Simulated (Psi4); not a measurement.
# Run report: NH3, field calculation

NH3, SMILES N, computed with MP2-F12/cc-pVTZ-F12, RHF, in an applied electric field (Psi4 1.11).

The geometry comes from this level: GFN2-xTB.

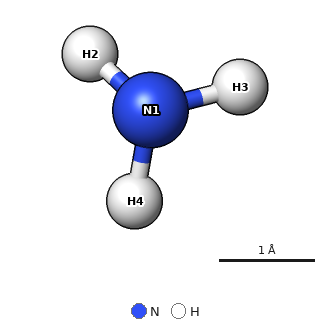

The input geometry (ball-and-stick view, seen at a tilt; atoms are numbered from 1 in the order of the input). Bond lengths as drawn: H–N 1.01 Å.

### Results in brief

| quantity | value |
| --- | --- |
| outcome | converged |
| total energy | −56.488636 hartree |
| SCF energy | −56.224079 hartree |
| MP2 energy | −56.466896 hartree |
| correlation energy | −0.263723 hartree |
| basis functions | 107 |
| HOMO of the SCF reference | −11.62 eV |
| LUMO of the SCF reference | 1.97 eV |
| hardware | 1 thread of Intel Xeon (Sapphire Rapids), 64 GiB of memory available, shared host |
| wall time | 12 s |
| peak memory | 1.1 GiB |

Settings chosen away from the usual ones: cachelevel set to 1.

### The input (h3n.py)
```python
import psi4

psi4.set_memory(1600000000)
psi4.set_num_threads(1)
psi4.core.set_output_file('output.dat', False)

molecule = psi4.geometry("""
0 1
N     -0.068160     0.242830     0.108060
H      0.491930    -0.300470     0.753380
H     -0.891960    -0.300620    -0.118350
H      0.468190     0.358250    -0.743090
symmetry c1
no_reorient
no_com
""")

psi4.set_options({
    'basis': 'cc-pVTZ-F12',
    'reference': 'rhf',
    'scf_type': 'df',
    'freeze_core': True,
    'perturb_h': True,
    'perturb_with': 'dipole',
    'perturb_dipole': [0.0, 0.001, 0.0],
    'cachelevel': 1,
})

e_tot, wfn = psi4.energy('mp2-f12', return_wfn=True)
print('E =', round(e_tot, 9))
```

Launched with:
```bash
python h3n.py
```

### What the program printed
```
=> Loading Basis Set <=

    Name: CC-PVTZ-F12
    Role: ORBITAL
    Keyword: BASIS

         ---------------------------------------------------------
                                   SCF
                              RHF Reference
                        1 Threads,   1525 MiB Core
         ---------------------------------------------------------

  ==> Geometry <==

    Molecular point group: c1
    Full point group: C1

    Geometry (in Angstrom), charge = 0, multiplicity = 1:

       Center              X                  Y                   Z               Mass
    ------------   -----------------  -----------------  -----------------  -----------------
         N           -0.068160000000     0.242830000000     0.108060000000    14.003074004430
         H            0.491930000000    -0.300470000000     0.753380000000     1.007825032230
         H           -0.891960000000    -0.300620000000    -0.118350000000     1.007825032230
         H            0.468190000000     0.358250000000    -0.743090000000     1.007825032230

  Running in c1 symmetry.

  Rotational constants: A =      6.94608  B =      6.94413  C =      6.25425 [cm^-1]
  Rotational constants: A = 208238.20353  B = 208179.89032  C = 187497.59387 [MHz]
  Nuclear repulsion =   11.948060144702277

  Charge       = 0
  Multiplicity = 1
  Electrons    = 10
  Nalpha       = 5
  Nbeta        = 5

  ==> Algorithm <==

  SCF Algorithm Type is DF.
  DIIS enabled.
  MOM disabled.
  Fractional occupation disabled.
  Guess Type is SAD.
  Energy threshold   = 1.00e-08
  Density threshold  = 1.00e-08
  Integral threshold = 1.00e-12

  ==> Primary Basis <==

  Basis Set: CC-PVTZ-F12
    Blend: CC-PVTZ-F12
    Number of shells: 41
    Number of basis functions: 107
    Number of Cartesian functions: 119
    Spherical Harmonics?: true
    Max angular momentum: 3

   => Loading Basis Set <=

    Name: (CC-PVTZ-F12 AUX)
    Role: RIFIT
    Keyword: DF_BASIS_F12

  ==> Integral Setup <==

  DFHelper Memory: AOs need 0.029 GiB; user supplied 1.118 GiB.
  SCF_SUBTYPE=INCORE selected. In-core MEM_DF algorithm will be used.
  Using in-core AOs.

  ==> MemDFJK: Density-Fitted J/K Matrices <==

    J tasked:                   Yes
    K tasked:                   Yes
    wK tasked:                   No
    Memory [MiB]:              1144
    Algorithm:                 Core
    Schwarz Cutoff:           1E-12
    Mask sparsity (%):       0.0000
    Fitting Condition:        1E-10

   => Auxiliary Basis Set <=

  Basis Set: (CC-PVTZ-F12 AUX)
    Blend: CC-PVQZ-RI
    Number of shells: 75
    Number of basis functions: 297
    Number of Cartesian functions: 391
    Spherical Harmonics?: true
    Max angular momentum: 5

  Perturbing V by 0.001000 mu(y).
  Minimum eigenvalue in the overlap matrix is 1.3431743493E-04.
  Reciprocal condition number of the overlap matrix is 1.6049386951E-05.
    Using symmetric orthogonalization.

  ==> Pre-Iterations <==

  SCF Guess: Superposition of Atomic Densities via on-the-fly atomic UHF (no occupation information).

   -------------------------
    Irrep   Nso     Nmo
   -------------------------
     A        107     107
   -------------------------
    Total     107     107
   -------------------------

  ==> Iterations <==

                           Total Energy        Delta E     RMS |[F,P]|

   @DF-RHF iter SAD:   -55.65878031053325   -5.56588e+01   0.00000e+00
   @DF-RHF iter   1:   -56.13034874375403   -4.71568e-01   4.27480e-03 ADIIS/DIIS
   @DF-RHF iter   2:   -56.19665804305744   -6.63093e-02   2.46676e-03 ADIIS/DIIS
   @DF-RHF iter   3:   -56.22342297454430   -2.67649e-02   2.33284e-04 ADIIS/DIIS
   @DF-RHF iter   4:   -56.22405659436229   -6.33620e-04   4.34071e-05 DIIS
   @DF-RHF iter   5:   -56.22407736381047   -2.07694e-05   8.16993e-06 DIIS
   @DF-RHF iter   6:   -56.22407859478542   -1.23097e-06   2.00344e-06 DIIS
   @DF-RHF iter   7:   -56.22407867096725   -7.61818e-08   4.60953e-07 DIIS
   @DF-RHF iter   8:   -56.22407867508218   -4.11493e-09   6.42055e-08 DIIS
   @DF-RHF iter   9:   -56.22407867516668   -8.44977e-11   1.65688e-08 DIIS
   @DF-RHF iter  10:   -56.22407867517227   -5.59197e-12   3.12126e-09 DIIS
  Energy and wave function converged.

  ==> Post-Iterations <==

    Orbital Energies [Eh]
    ---------------------

    Doubly Occupied:

       1A    -15.540043     2A     -1.140454     3A     -0.630377
       4A     -0.630324     5A     -0.427092

    Virtual:

       6A      0.072338     7A      0.099484     8A      0.100048
       9A      0.126929    10A      0.227846    11A      0.228553
      12A      0.239171    13A      0.414701    14A      0.415228
      15A      0.464639    16A      0.464664    17A      0.478133
      18A      0.532410    19A      0.533201    20A      0.563520
      21A      0.630015    22A      0.644690    23A      0.700925
      24A      0.701098    25A      0.763753    26A      0.918545
      27A      0.919349    28A      1.014180    29A      1.162586
      30A      1.162933    31A      1.265079    32A      1.265135
      33A      1.277366    34A      1.453045    35A      1.496225
      36A      1.496404    37A      1.669684    38A      1.703062
      39A      1.703204    40A      1.793731    41A      1.793836
      42A      1.839542    43A      1.861730    44A      1.871539
      45A      1.922445    46A      1.922906    47A      2.013498
      48A      2.013620    49A      2.025851    50A      2.078695
      51A      2.078966    52A      2.246521    53A      2.379990
      54A      2.380391    55A      2.434841    56A      2.470167
      57A      2.470328    58A      2.654894    59A      2.694167
      60A      2.694566    61A      2.715068    62A      3.026691
      63A      3.026937    64A      3.072640    65A      3.107875
      66A      3.193123    67A      3.265966    68A      3.266144
      69A      3.589543    70A      3.589629    71A      3.780568
      72A      3.785706    73A      3.785856    74A      4.477776
      75A      4.478009    76A      4.571538    77A      5.388937
      78A      5.406853    79A      5.406945    80A      5.539332
      81A      5.691854    82A      5.692191    83A      5.766085
      84A      6.219659    85A      6.219961    86A      6.429668
      87A      6.776872    88A      6.777322    89A      6.895020
      90A      7.162961    91A      7.163202    92A      7.499448
      93A      8.156316    94A      8.578841    95A      8.579370
      96A      9.245732    97A      9.246241    98A      9.301775
      99A     10.513949   100A     10.514036   101A     10.758020
     102A     11.476817   103A     11.477164   104A     29.645755
     105A     30.025814   106A     30.026087   107A     32.063383

    Final Occupation by Irrep:
              A
    DOCC [     5 ]
    NA   [     5 ]
    NB   [     5 ]

  @DF-RHF Final Energy:   -56.22407867517227

   => Energetics <=

    Nuclear Repulsion Energy =             11.9480601447022767
    One-Electron Energy =                 -99.6076983815726607
    Two-Electron Energy =                  31.4355595616981063
    Total Energy =                        -56.2240786751722723

Computation Completed

Properties will be evaluated at   0.000000,   0.000000,   0.000000 [a0]

Properties computed using the SCF density matrix

 Multipole Moments:

 ------------------------------------------------------------------------------------
     Multipole            Electronic (a.u.)      Nuclear  (a.u.)        Total (a.u.)
 ------------------------------------------------------------------------------------

 L = 1.  Multiply by 2.5417464519 to convert [e a0] to [Debye]
 Dipole X            :          0.9268120           -0.7728224            0.1539896
 Dipole Y            :         -3.3148068            2.7532743           -0.5615325
 Dipole Z            :         -1.4694713            1.2252228           -0.2442484
 Magnitude           :                                                    0.6314181

 ------------------------------------------------------------------------------------

	total time  =          1 seconds =       0.02 minutes

  //>>>>>>>>>>>>>>>>>>>>>>>>>>>>>>>>>>>//
  //               DFMP2               //
  //<<<<<<<<<<<<<<<<<<<<<<<<<<<<<<<<<<<//

   => Loading Basis Set <=

    Name: (CC-PVTZ-F12 AUX)
    Role: RIFIT
    Keyword: DF_BASIS_F12

	 --------------------------------------------------------
	                          DF-MP2
	      2nd-Order Density-Fitted Moller-Plesset Theory
	              RMP2 Wavefunction,   1 Threads

	 --------------------------------------------------------

   => Auxiliary Basis Set <=

  Basis Set: (CC-PVTZ-F12 AUX)
    Blend: CC-PVQZ-RI
    Number of shells: 75
    Number of basis functions: 297
    Number of Cartesian functions: 391
    Spherical Harmonics?: true
    Max angular momentum: 5

	 --------------------------------------------------------
	                 NBF =   107, NAUX =   297
	 --------------------------------------------------------
	   CLASS    FOCC     OCC    AOCC    AVIR     VIR    FVIR
	   PAIRS       1       5       4     102     102       0
	 --------------------------------------------------------

	-----------------------------------------------------------
	 ==================> DF-MP2 Energies <====================
	-----------------------------------------------------------
	 Reference Energy          =     -56.2240786751722723 [Eh]
	 Singles Energy            =      -0.0000000000000000 [Eh]
	 Same-Spin Energy          =      -0.0537965939017329 [Eh]
	 Opposite-Spin Energy      =      -0.1890210466084438 [Eh]
	 Correlation Energy        =      -0.2428176405101768 [Eh]
	 Total Energy              =     -56.4668963156824475 [Eh]
	-----------------------------------------------------------
	 ================> DF-SCS-MP2 Energies <==================
	-----------------------------------------------------------
	 SCS Same-Spin Scale       =       0.3333333333333333 [-]
	 SCS Opposite-Spin Scale   =       1.2000000000000000 [-]
	 SCS Same-Spin Energy      =      -0.0179321979672443 [Eh]
	 SCS Opposite-Spin Energy  =      -0.2268252559301326 [Eh]
	 SCS Correlation Energy    =      -0.2447574538973769 [Eh]
	 SCS Total Energy          =     -56.4688361290696506 [Eh]
	-----------------------------------------------------------

	total time  =          0 seconds =       0.00 minutes

  //>>>>>>>>>>>>>>>>>>>>>>>>>>>>>>>>>>>//
  //              MP2-F12              //
  //<<<<<<<<<<<<<<<<<<<<<<<<<<<<<<<<<<<//

 -----------------------------------------------------------
                      DF-MP2-F12/3C(FIX)
             Density-Fitted Explicitly Correlated
               2nd Order Moeller-Plesset Theory
                RMP2 Wavefunction,  1 Threads

 -----------------------------------------------------------

 Using DF INCORE algorithm

 ===> Forming the OBS and CABS <===

  Orbital Basis Set (OBS)
  Basis Set: CC-PVTZ-F12
    Blend: CC-PVTZ-F12
    Number of shells: 41
    Number of basis functions: 107
    Number of Cartesian functions: 119
    Spherical Harmonics?: true
    Max angular momentum: 3

  Complementary Auxiliary Basis Set (CABS)
    Orthogonalizing basis for space RIBS.
    0 linear dependencies will be 'removed'.
    Projecting out 'ALL' from 'RIBS' to obtain space 'CABS'
    0 linear dependencies will be 'removed'.
        Orbital space before projecting out:    (n = 1): 305
        Orbital space after projecting out:     (n = 1): 198

  Basis Set: CABS
    Blend: CC-PVTZ-F12 + CC-PVTZ-F12-OPTRI
    Number of shells: 91
    Number of basis functions: 305
    Number of Cartesian functions: 369
    Spherical Harmonics?: true
    Max angular momentum: 4

  Auxiliary Basis Set
  Basis Set: (CC-PVTZ-F12 AUX)
    Blend: CC-PVQZ-RI
    Number of shells: 75
    Number of basis functions: 297
    Number of Cartesian functions: 391
    Spherical Harmonics?: true
    Max angular momentum: 5

  Frozen Core Orbitals:   1

  ----------------------------------------
      NOCC   NOBS   NCABS    NRI   NAUX
  ----------------------------------------
         5    107     198    305    297
  ----------------------------------------

 ===> Forming the Integrals <===
 No screening will be used to compute integrals
   Fock Matrix
   One-Electron Integrals
     Forming J
     Forming K

 ===> Forming the F12 Intermediate Tensors <===
   [J_AB]^(-1)
   V Intermediate
   X Intermediate
   C Intermediate
   B Intermediate

 ===> Computing F12/3C(FIX) Energy Correction <===

  i   j  |     E_F12(Singlet)     E_F12(Triplet)            E_F12
 ----------------------------------------------------------------------
  2   2  |    -0.001232690916     0.000000000000      -0.001232690916
  2   3  |    -0.002591477853    -0.000213089366      -0.002804567219
  2   4  |    -0.002591371586    -0.000213109937      -0.002804481523
  2   5  |    -0.002099625995    -0.000310136194      -0.002409762190
  3   3  |    -0.001959834985     0.000000000000      -0.001959834985
  3   4  |    -0.001499993431    -0.000338170756      -0.001838164186
  3   5  |    -0.001416959508    -0.000409763697      -0.001826723205
  4   4  |    -0.001959687547     0.000000000000      -0.001959687547
  4   5  |    -0.001416939671    -0.000409763223      -0.001826702894
  5   5  |    -0.002242467094     0.000000000000      -0.002242467094

 ===> DF-MP2-F12/3C(FIX) Energies <===

     RHF Reference Energy:              -56.224078675172
     CABS Singles Correction:            -0.000834343690
     CABS-corrected Reference Energy:   -56.224913018862
     MP2 Correlation Energy:             -0.242817640510
     F12/3C(FIX) Correction Energy:      -0.020905081758
     MP2-F12/3C(FIX) Correlation Energy: -0.263722722268
  Total DF-MP2-F12/3C(FIX) Energy:      -56.488635741131

	total time  =         10 seconds =       0.17 minutes
```

### Standard output
```
E = -56.488635741
```

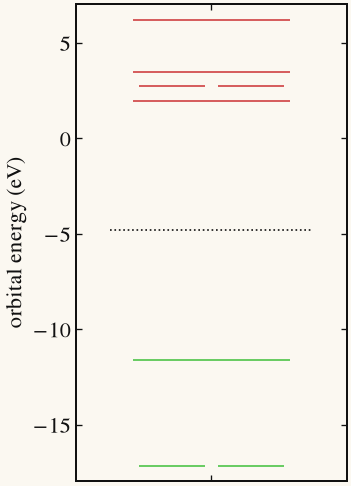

Orbital energies near the frontier (SCF reference); the dotted line parts filled from empty levels, and levels within 0.02 eV of each other stand side by side. Highest filled −11.62 eV, lowest empty 1.97 eV, 13.59 eV apart.
